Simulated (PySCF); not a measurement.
```json
{"atom": "B", "x (Å)": "1.2803", "y (Å)": "0.2859", "z (Å)": "-0.0522"}
{"atom": "N", "x (Å)": "0.0486", "y (Å)": "-0.3703", "z (Å)": "-0.2302"}
{"atom": "B", "x (Å)": "-1.2310", "y (Å)": "0.0175", "z (Å)": "0.2178"}
{"atom": "F", "x (Å)": "-2.2523", "y (Å)": "-0.7762", "z (Å)": "-0.0804"}
{"atom": "H", "x (Å)": "2.2496", "y (Å)": "-0.1853", "z (Å)": "-0.5069"}
{"atom": "H", "x (Å)": "1.2960", "y (Å)": "1.2888", "z (Å)": "0.5455"}
{"atom": "H", "x (Å)": "0.0610", "y (Å)": "-1.2404", "z (Å)": "-0.7484"}
{"atom": "H", "x (Å)": "-1.4431", "y (Å)": "0.9893", "z (Å)": "0.8302"}
```

Geometry: GFN2-xTB.

Level of theory: PBE0/def2-SVPD, SCF density, gas phase (PySCF 2.14.0).

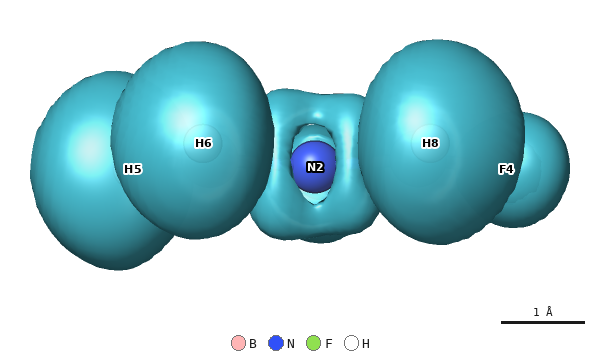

B2FH4N (SMILES BNBF). Isosurface of the ELF at 0.8 (cyan), seen from one side. Only the valence region is drawn (cores and ρ < 0.01 e/Å³ removed).

Where are the electrons localised?

The ELF exceeds this value in four regions around hydrogen nuclei, one region on F in which the atom's valence shell and bonds are merged and one region on N in which the atom's valence shell and bonds are merged.

Values along some short contacts:
B–F (1.33 Å): the ELF peaks at about 0.85 between the atoms: a shared but strongly polarised pair. B–N (1.41 Å): the ELF peaks at about 0.95 between the atoms: a polar covalent bond.

Timing: the TDDFT PBE0/def2-SVPD run behind this (8 atoms in its input) needed 6.8 s on one thread of Arm Neoverse V1, with a peak memory of 0.49 GiB. The host was shared with other jobs.
